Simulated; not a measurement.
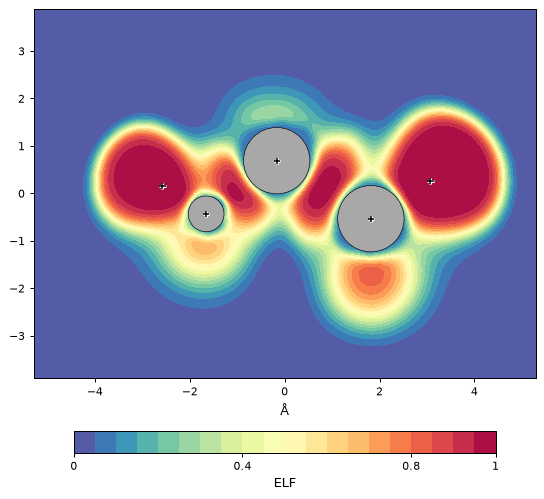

The electron localisation function on a plane through atoms (crosses mark nuclei in the plane; grey discs cover the cores).

The calculation used an electronic-structure code, isolated molecule in a Gaussian basis; Kohn-Sham density functional theory, functional PBE0.

Candidates:
A. C2H4NaO (charge −1)
B. CH5B2F
C. CH6FSi2 (doublet)

Q: Which system is this?

A: Candidate C: CH6FSi2 on the plane of atoms C1, Si3 and Si4, which holds C, Si and H. C–Si (1.86 Å): the ELF peaks at about 0.95 between the atoms; a shared electron pair. Si–Si (2.33 Å): the ELF peaks at about 1 between the atoms (a covalent bond).

Run times: 3 timed runs behind this (inputs of 8 to 10 atoms) needed 3.6 to 10 s of wall time each, on 2 threads of Arm Neoverse V1 or Arm Neoverse V2. The hosts were shared, so the times are rough. The program was a development build.
